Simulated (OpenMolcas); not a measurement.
**Geometry relaxation of PF$_{3}$ (part 1 of 4)**

PF$_{3}$, computed with CASSCF/ANO-L-VDZP (OpenMolcas 26.06).

The geometry comes from this level: PBE0-D4/def2-TZVP.

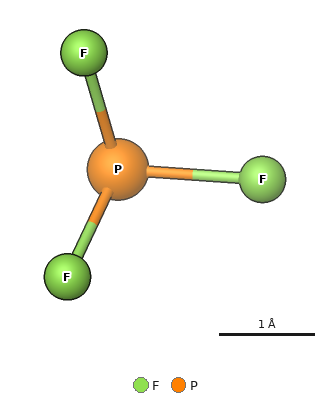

The input geometry (ball-and-stick view, seen at a tilt).

## Input file
```
&GATEWAY
  Coord
  4
  angstrom
  F        0.834400      -0.663200       0.874500
  P       -0.297500       0.314600       0.392300
  F       -1.061900      -0.696500      -0.536900
  F        0.525000       1.045200      -0.730000
  Basis=ANO-L-VDZP
  Group=NoSym
>>> COPY $CurrDir/step2.RasOrb $Project.RasOrb
>>> EXPORT MOLCAS_MAXITER=40
>>> Do While

&SEWARD

&RASSCF
  FileOrb=$Project.RasOrb
  Spin=1
  Nactel=8 0 0
  Inactive=17
  Ras2=8
  OrbListing=Nothing
  OrbAppear=Compact

&SLAPAF
>>> EndDo
```

Command:
```bash
export MOLCAS_MEM=1860
pymolcas step8.inp > step8.log
```

## Log
```
--- Start Module: gateway ---

                                              &GATEWAY

                       available to each process: 1.9 GB of memory, 1 thread

++    Symmetry information:
      ---------------------

                    Character Table for C1

                             E
                    a        1  x, y, xy, Rz, z, xz, Ry, yz, Rx, I
--

++    Basis set information:
      ----------------------

      Basis set label: F.ANO-L...3S2P1D.

      Electronic valence basis set:
      ------------------
      Associated Effective Charge   9.000000 au
      Associated Actual Charge      9.000000 au
      Nuclear Model: Point charge

      Shell  nPrim  nBasis  Cartesian Spherical Contaminant
         s      14       3        X
         p       9       2        X
         d       4       1                 X

      Basis set label: P.ANO-L...4S3P1D.

      Electronic valence basis set:
      ------------------
      Associated Effective Charge  15.000000 au
      Associated Actual Charge     15.000000 au
      Nuclear Model: Point charge

      Shell  nPrim  nBasis  Cartesian Spherical Contaminant
         s      17       4        X
         p      12       3        X
         d       5       1                 X

      Basis set label: F.ANO-L...3S2P1D.

      Electronic valence basis set:
      ------------------
      Associated Effective Charge   9.000000 au
      Associated Actual Charge      9.000000 au
      Nuclear Model: Point charge

      Shell  nPrim  nBasis  Cartesian Spherical Contaminant
         s      14       3        X
         p       9       2        X
         d       4       1                 X
--

++    Molecular structure info:
      -------------------------

                    ************************************************
                    **** Cartesian Coordinates / bohr, angstrom ****
                    ************************************************

     Center  Label                x              y              z                     x              y              z
        1      F1               1.576787      -1.253266       1.652565              0.834400      -0.663200       0.874500
        2      P2              -0.562194       0.594508       0.741340             -0.297500       0.314600       0.392300
        3      F3              -2.006700      -1.316194      -1.014594             -1.061900      -0.696500      -0.536900
        4      F4               0.992106       1.975142      -1.379500              0.525000       1.045200      -0.730000

                    ***************************************
                    *    InterNuclear Distances / bohr    *
                    ***************************************

               1 F1            2 P2            3 F3            4 F4
    1 F1       0.000000
    2 P2       2.969822        0.000000
    3 F3       4.467559        2.969964        0.000000
    4 F4       4.467426        2.969841        4.467537        0.000000

                    *******************************************
                    *    InterNuclear Distances / angstrom    *
                    *******************************************

               1 F1            2 P2            3 F3            4 F4
    1 F1       0.000000
    2 P2       1.571562        0.000000
    3 F3       2.364130        1.571637        0.000000
    4 F4       2.364060        1.571572        2.364119        0.000000

                    **************************************
                    *    Valence Bond Angles / degree    *
                    **************************************
                          Atom centers                 Phi
                      1 F1       2 P2       3 F3        97.55
                      1 F1       2 P2       4 F4        97.55
                      3 F3       2 P2       4 F4        97.55
--

            Nuclear Potential Energy            190.76209246 au

--- Stop Module: gateway /rc=_RC_ALL_IS_WELL_ ---

>>> COPY step2.RasOrb step8.RasOrb

>>> EXPORT MOLCAS_MAXITER = 40

--- Start Module: seward ---

                                              &SEWARD

                       available to each process: 1.9 GB of memory, 1 thread

               SEWARD will generate:
                  Multipole Moment integrals up to order  2
                  Kinetic Energy integrals
                  Nuclear Attraction integrals (point charge)
                  One-Electron Hamiltonian integrals
                  Velocity integrals
                  Orbital angular momentum around ( -0.0765   0.0810   0.1009 )
                  Velocity quadrupole around ( -0.0765   0.0810   0.1009 )
                  Two-Electron Repulsion integrals

                   Integrals are discarded if absolute value <: 1.00E-14
                   Integral cutoff threshold is set to       <: 1.00E-16

            Nuclear Potential Energy            190.76209246 au

      Basis set specifications :
      Symmetry species         a
      Basis functions           60

--- Stop Module: seward /rc=_RC_ALL_IS_WELL_ ---
--- Module seward spent 4 seconds ---

--- Start Module: rasscf ---

                                              &RASSCF

                       available to each process: 1.9 GB of memory, 1 thread

      Header of the ONEINT file:
      --------------------------

      OrdInt status: non-squared

      Cartesian coordinates in angstrom:
      -----------------------------------------------------
      No.  Label        X            Y            Z
      -----------------------------------------------------
       1   F1         0.83440000  -0.66320000   0.87450000
       2   P2        -0.29750000   0.31460000   0.39230000
       3   F3        -1.06190000  -0.69650000  -0.53690000
       4   F4         0.52500000   1.04520000  -0.73000000
      -----------------------------------------------------
      Nuclear repulsion energy =  190.76209246

++    Wave function specifications:
      -----------------------------

      Number of closed shell electrons          34
      Number of electrons in active shells       8
      Max number of holes in RAS1 space          0
      Max nr of electrons in RAS3 space          0
      Number of inactive orbitals               17
      Number of active orbitals                  8
      Number of secondary orbitals              35
      Spin quantum number                      0.0
      State symmetry                             1
--

++    Orbital specifications:
      -----------------------

      Symmetry species                           1
                                                 a
      Frozen orbitals                            0
      Inactive orbitals                         17
      Active orbitals                            8
      RAS1 orbitals                              0
      RAS2 orbitals                              8
      RAS3 orbitals                              0
      Secondary orbitals                        35
      Deleted orbitals                           0
      Number of basis functions                 60
--

++    CI expansion specifications:
      ----------------------------

      Number of CSFs                          1764
      Number of spin combinations             2485
      Number of determinants                  4900
      Number of root(s) required                 1
      Root chosen for geometry opt.              1
      CI root used                               1

      highest root included in the CI            1
      max. size of the explicit Hamiltonian    200
--

++    Optimization specifications:
      ----------------------------

      RASSCF algorithm: Conventional
      Maximum number of macro iterations       200
      Maximum number of SX iterations          100
      Threshold for RASSCF energy            1.000E-08
      Threshold for max MO rotation          1.000E-01
      Threshold for max BLB element          1.000E-04
      Level shift parameter                  5.000E-01
      Make Quasi-Newton update
--

      The MO-coefficients are taken from the file:
      step8.RasOrb
      Title: RASSCF average (pseudo-natural) orbitals

      Total molecular charge    0.00

      ************************************************************************************************************************
      *                                            Wave function control section                                             *
      ************************************************************************************************************************

                                         RASSCF iterations: Energy and convergence statistics
                                         ----------------------------------------------------

          iter iter root      energy       change     param      element    value   shift minimum  type update hh:mm:ss
 Nr of preliminary CI iterations:   4
        1   1    6    1  -639.33722974    0.00E+00  -1.45E-04   21  36 1 -6.44E-05   0.00   0.00    SX    NO    0:00:00
        2   1    5    1  -639.33722977   -3.66E-08* -6.79E-05   20  35 1  1.32E-05   0.00   0.00    SX    NO    0:00:00
        3   1    5    1  -639.33722978   -5.18E-09  -5.37E-05   19  32 1  4.94E-06   0.00   0.00    SX    NO    0:00:00
        4   5    6    1  -639.33723125   -1.47E-06*  6.66E-05   11  25 1  5.53E-05   0.00   0.00    SX    NO    0:00:00
        5   1    5    1  -639.33723126   -1.20E-08*  4.83E-05   15  41 1 -2.25E-05   0.00   1.24    QN   YES    0:00:00
        6   3    5    1  -639.33723127   -6.02E-09  -1.21E-05   11  43 1  1.68E-05   0.00   0.91    QN   YES    0:00:00
      Convergence after  6 iterations
        7   1    5    1  -639.33723127   -1.54E-10  -1.21E-05   15  41 1 -9.37E-06   0.00   0.91    QN   YES    0:00:00

      ************************************************************************************************************************
                                                      Wave function printout:
                       occupation of active orbitals, and spin coupling of open shells (u,d: Spin up or down)
      ************************************************************************************************************************

      Note: transformation to natural orbitals
      has been made, which may change the order of the CSFs.

      printout of CI-coefficients larger than  0.05 for root  1
      energy=    -639.337231
      conf/sym  11111111     Coeff  Weight
             1  22220000   0.97699 0.95451
            18  22202000  -0.10825 0.01172

      Natural orbitals and occupation numbers for root  1
      sym 1:   1.978745   1.985732   1.981485   1.961467   0.039733   0.013427   0.021861   0.017549

      ************************************************************************************************************************
      *                                                    Final results                                                     *
      ************************************************************************************************************************

++    Final optimization conditions:
      ------------------------------

      Average CI energy                            -639.33723127
      RASSCF energy for state  1                   -639.33723127
      Super-CI energy                                -0.00000000
      RASSCF energy change                            0.00000000
      Max change in MO coefficients              -2.323E-05
      Max non-diagonal density matrix element    -1.212E-05
      Maximum BLB matrix element                 -9.367E-06
      (orbital pair  15,  41 in symmetry   1)
      Norm of electronic gradient            3.598E-05
--

      Final state energy(ies):
      ------------------------

::    RASSCF root number  1 Total energy:   -639.33723127
      Von Neumann Entropy (Root   1) =  0.35827

      Mulliken population analysis for root number:  1
      -----------------------------------------------

++    Molecular charges:
      ------------------

      Mulliken charges per centre
      ---------------------------

                F1      P2      F3      F4
      Total    9.3012 14.0319  9.3469  9.3200

      N-E     -0.3012  0.9681 -0.3469 -0.3200

      Total electronic charge=   42.000000

      Total            charge=   -0.000000
--

      Expectation values of various properties for root number:  1
      -----------------------------------------------------------

++    Molecular properties:
      ---------------------

      Charge (e):
                      =   -0.0000
      Dipole Moment (debye):
      Origin of the operator (angstrom)=   -0.0405    0.0428    0.0534
                   X= -6.2729E-01               Y=  7.9935E-01               Z=  1.0667E+00           Total=  1.4732E+00
      Quadrupole Moment (debye*angstrom):
      Origin of the operator (angstrom)=   -0.0405    0.0428    0.0534
                  XX= -2.9013E+01              XY= -5.2476E-01              XZ= -3.7362E-01              YY= -2.8986E+01
                  YZ=  2.0823E-01              ZZ= -2.8806E+01
      In traceless form (debye*angstrom)
                  XX= -1.1752E-01              XY= -7.8713E-01              XZ= -5.6043E-01              YY= -7.5702E-02
                  YZ=  3.1234E-01              ZZ=  1.9323E-01
--

      LoProp population analysis for root number:  1
      -----------------------------------------------

++    LoProp analysis:
      ----------------

++    Static properties:
      ------------------

      LoProp Charges per center

                   F1       P2       F3       F4
      Nuclear      9.0000  15.0000   9.0000   9.0000
      Electronic  -9.4534 -13.5749  -9.4972  -9.4744

      Total       -0.4534   1.4251  -0.4972  -0.4744
--

      Natural Bond Order analysis for root number:  1

++    Natural Bond Order analysis
      ---------------------------
      Based on LoProp computed density
      -------------------------------------------------------------------------------------
      Atom A       Atom B       Bond Order
      -------------------------------------------------------------------------------------
      NBO located      0.999 non-bonded electrons on atom F1
      NBO located      1.008 non-bonded electrons on atom F1
      NBO located      0.992 non-bonded electrons on atom P2
      NBO located      1.000 non-bonded electrons on atom P2
      NBO located      0.999 non-bonded electrons on atom P2
      NBO located      0.999 non-bonded electrons on atom P2
      NBO located      0.999 non-bonded electrons on atom P2
      NBO located      0.999 non-bonded electrons on atom F3
      NBO located      0.999 non-bonded electrons on atom F4
      The remaining   12.381 electrons are to be considered as diffuse
--

--

      Average orbitals are written to the RASORB file
      Natural orbitals for root   1 are written to the RASORB.1 file
      Spin density orbitals for root   1 are written to the SPDORB.1 file

--- Stop Module: rasscf /rc=_RC_ALL_IS_WELL_ ---
--- Module rasscf spent 1 second ---

--- Start Module: slapaf ---

                                              &SLAPAF

                       available to each process: 1.9 GB of memory, 1 thread

--- Stop Module: slapaf /rc=_RC_INVOKED_OTHER_MODULE_ ---

--- Start Module: alaska ---

                                              &ALASKA

                       available to each process: 1.9 GB of memory, 1 thread

                     Threshold for contributions to the gradient: 1.000E-07

                    ********************************************
                    * Symmetry Adapted Cartesian Displacements *
                    ********************************************

           Irreducible representation : a
           Basis function(s) of irrep: x, y, xy, Rz, z, xz, Ry, yz, Rx, I

 Basis Label        Type   Center Phase
   1   F1           x         1     1
   2   F1           y         1     1
   3   F1           z         1     1
   4   P2           x         2     1
   5   P2           y         2     1
   6   P2           z         2     1
   7   F3           x         3     1
   8   F3           y         3     1
   9   F3           z         3     1
  10   F4           x         4     1
  11   F4           y         4     1
  12   F4           z         4     1

                     No automatic utilization of translational and rotational invariance of the energy is employed.

 Conventional ERI gradients!
```

Time and hardware: the OpenMolcas run behind this (4 atoms in its input) took 2.6 min (wall time) on one thread of Intel Xeon Platinum 8375C (Ice Lake). The host was shared with other jobs.
